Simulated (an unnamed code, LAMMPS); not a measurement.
# Glassy 89SiO2-11BaO (mol %) (165 atoms): a short ab initio trajectory, part 3 of 3

Wanted: a short trajectory of glassy 89SiO2-11BaO (mol %) (165 atoms) with its pair distributions.

unnamed code; Kohn-Sham DFT, PBE, PAW (set soft_2), plane waves.

The cell: 51 Si, 6 Ba and 108 O. The quench rate of 25 K/ps is many orders above laboratory rates. The network of bonds at the start is that of the classical potential that made the cell. Only the Γ point is sampled, in a cell whose shortest periodic width is 14 Å. No spin–orbit coupling is included.

So far, density (g/cm³): step 4 (local order late in the run) 2.66.

### Step 5. Single point at the last frame (continued)

States in the cell by windows of 1 eV, zero at the Fermi level; the larger projections on atomic orbitals stand beside the total:

| from (eV) | to (eV) | total | O p | Si p | O s | Ba p |
| --- | --- | --- | --- | --- | --- | --- |
| -18 | -17 | 17.0 | 0.4 | 2.2 | 13.2 | 0.3 |
| -17 | -16 | 5.2 | 0.1 | 0.6 | 4.1 | 0.1 |
| -16 | -15 | 1.8 | 0.0 | 0.2 | 1.4 | 0.0 |
| -15 | -13 | 0.0 | 0.0 | 0.0 | 0.0 | 0.0 |
| -13 | -12 | 2.9 | 0.0 | 0.0 | 0.0 | 2.8 |
| -12 | -11 | 37.6 | 6.9 | 0.5 | 0.5 | 27.3 |
| -11 | -10 | 28.5 | 16.5 | 1.3 | 1.1 | 3.6 |
| -10 | -9 | 29.0 | 19.9 | 2.5 | 1.4 | 0.1 |
| -9 | -8 | 34.5 | 25.1 | 5.0 | 1.0 | 0.1 |
| -8 | -7 | 69.5 | 53.4 | 13.7 | 0.6 | 0.1 |
| -7 | -6 | 27.8 | 21.7 | 5.2 | 0.3 | 0.0 |
| -6 | -5 | 67.0 | 55.8 | 6.3 | 3.1 | 0.1 |
| -5 | -4 | 118.0 | 105.5 | 6.1 | 3.1 | 0.2 |
| -4 | -3 | 128.4 | 119.3 | 3.8 | 2.0 | 0.3 |
| -3 | -2 | 92.0 | 87.9 | 1.5 | 0.8 | 0.2 |
| -2 | -1 | 40.2 | 37.3 | 1.1 | 0.3 | 0.3 |
| -1 | 0 | 8.1 | 7.5 | 0.2 | 0.1 | 0.0 |
| 0 | 1 | 0.5 | 0.5 | 0.0 | 0.0 | 0.0 |
| 1 | 2 | 0.0 | 0.0 | 0.0 | 0.0 | 0.0 |
| 2 | 3 | 1.5 | 0.0 | 0.1 | 0.3 | 0.0 |
| 3 | 4 | 4.8 | 0.3 | 0.6 | 0.6 | 0.0 |
| 4 | 5 | 27.7 | 1.9 | 5.2 | 3.3 | 0.0 |

The curve was stored every 0.100 eV, coarse against its broadening of 0.08 eV, so these counts are rough.

With fixed occupations the program's Fermi level is the highest filled level; weight inside the gap is the broadening of levels at its edges.

Between -26 and -18 eV lie 196 more states.

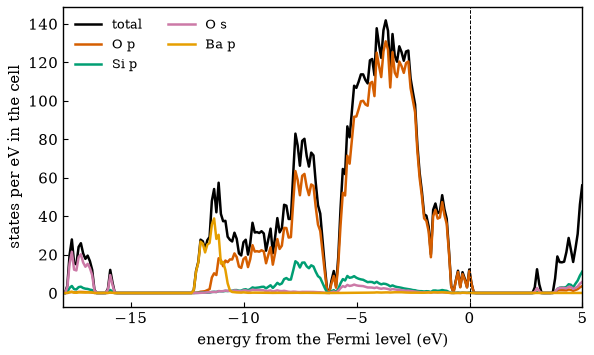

Total and projected density of states, with the broadening of the input.

The levels nearest the highest filled one (over half full), pooled over k-points and spins:

```csv
level less the highest filled one (eV),occupation
-1.04,2
-0.979,2
-0.918,2
-0.537,2
-0.278,2
0,2
3.00,0
3.86,0
3.95,0
4.08,0
4.21,0
4.34,0
```

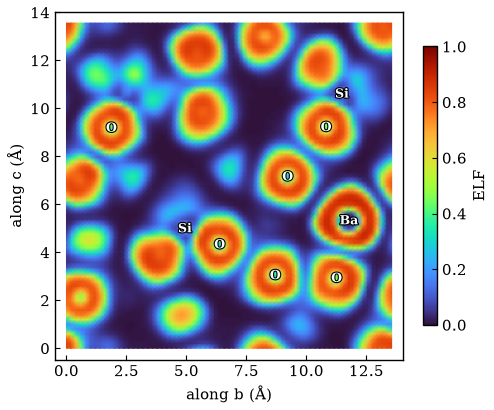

ELF in the bc plane at fractional x = 0.067, with atoms of Si and Ba and O within 0.2 Å of it. It is the smooth field of the valence electrons, not physical close to the nuclei. The map starts off the cell's origin, so that atoms lie inside it.

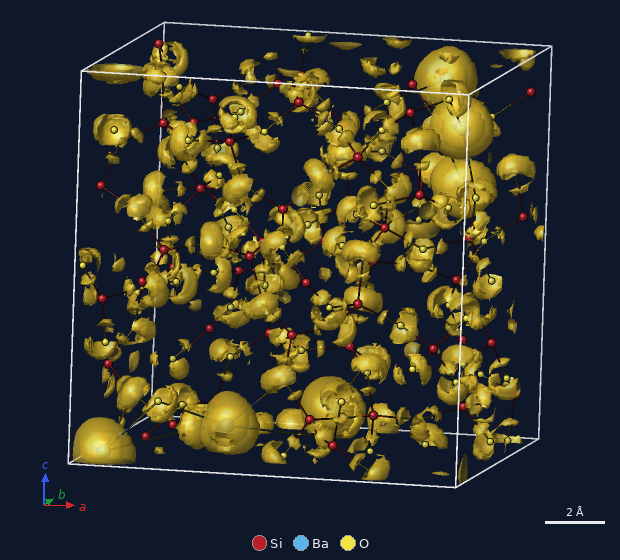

Surface of ELF = 0.83. Bonds to atoms that aren't drawn are left out.

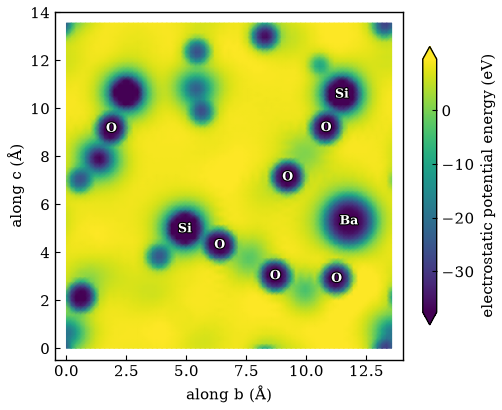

Electrostatic potential energy in the bc plane at fractional x = 0.067, with atoms of Si and Ba and O within 0.2 Å of it. With pseudopotentials it is smooth inside the atoms' cores, unlike the true potential. The map starts off the cell's origin, so that atoms lie inside it.

Mean intrinsic-atomic-orbital charges: Ba +1.86, O -0.92, Si +1.74 e.

Local excerpt of 9 atoms (numbers count through the whole input) about O85, which bears the longest force; x, y, z are measured from there.

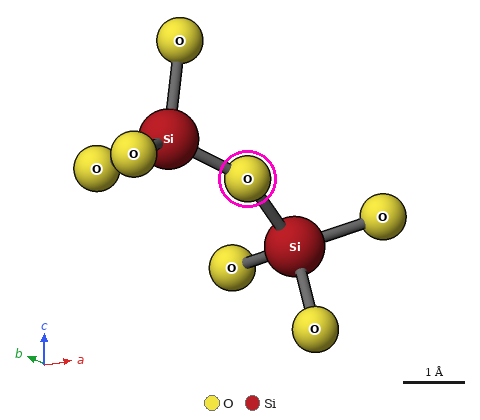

The atoms of the table, within 2.8 Å (arrows a, b, c point along x, y, z); some may hide others; the central atom is ringed.

```csv
atom,x,y,z,distance (Å),bonds,intrinsic-atomic-orbital charge (e),Fx,Fy,Fz (eV/Å)
O85,0.00,0.00,0.00,0.00,2,-0.89,3.66,-1.38,-2.30
Si46,-1.30,0.33,0.75,1.54,4,1.78,-0.70,2.27,1.78
Si42,0.99,0.22,-1.31,1.66,4,1.76,-0.78,-0.93,-0.64
O93,-1.97,1.59,0.05,2.53,2,-0.93,-0.94,1.63,-1.18
O143,-0.79,0.89,2.24,2.54,3,-0.92,-0.98,-0.43,-0.15
O86,0.59,1.67,-1.94,2.63,2,-0.89,-0.19,0.66,-0.01
O71,-2.49,-0.69,0.86,2.72,2,-0.87,-1.66,-2.09,0.51
O132,0.75,-0.98,-2.43,2.73,2,-0.89,-0.82,-0.17,0.74
O75,2.61,0.17,-0.98,2.80,2,-0.86,-1.24,0.29,-0.63
```

The column of bonds counts only the pairs O-Si within 2.12 Å, O-Ba within 3.29 Å; other neighbours, such as metal atoms beside each other in a compound, aren't counted, and periodic images can show an atom twice.

### Step 6. Results

```
mean temperature, second half                                : 426.4 K
temperature swing, second half                               : 55.08 K
slope of the conserved energy against time, by least squares : -0.4817 meV/atom/ps
free energy per atom                                         : -785.3755 eV/atom
pressure                                                     : 0.3669 GPa
r.m.s. force component                                       : 0.9821 eV/Å
gap (highest filled to lowest empty level)             : 2.996 eV
wall time of the 2 DFT runs                                  : 29 min
```

What this shows: Over the second half of 58 fs the temperature averages 426 K, rising from about 361 to 504 K (means over the first and last quarter of that half). The conserved energy stays within 0.18 meV/atom, peak to peak. The mean temperature of 426 K lies well off the 300 K of the input, so the thermostat hasn't yet brought the run to equilibrium. The run spans 0.06 ps, too short for its means to be equilibrium values. The highest filled and lowest empty levels differ by 3.00 eV (at Γ alone); a semilocal functional tends to put such gaps too low. In a disordered cell it changes from sample to sample, and tail or defect levels can set it.

Caveats: The pressure of a single frame lacks the kinetic term, about 0.39 GPa here.

Measured cost of this study's runs, whether or not they are used above (Ba2Si17O36, 165 atoms), on shared hosts:

| program | run | level | k-mesh | cutoff | hardware | wall time |
| --- | --- | --- | --- | --- | --- | --- |
| unnamed code | dynamics of 58 steps | PBE | 1×1×1 | 420 eV | 4 threads of Arm Neoverse V2 | 28 min |
| unnamed code | SCF and DOS | PBE | 1×1×1 | 420 eV | 4 threads of Arm Neoverse V2 | 95 s |

[Logs are printed without paths, hosts, clocks, repeated set-up lines and the standing remarks that a program may print on its own settings, such as how far it seeks lower states.]

[Hosts, paths, dates, database ids (printed as entryN), source tags and the programs' standing remarks are cut or masked in the printed files.]
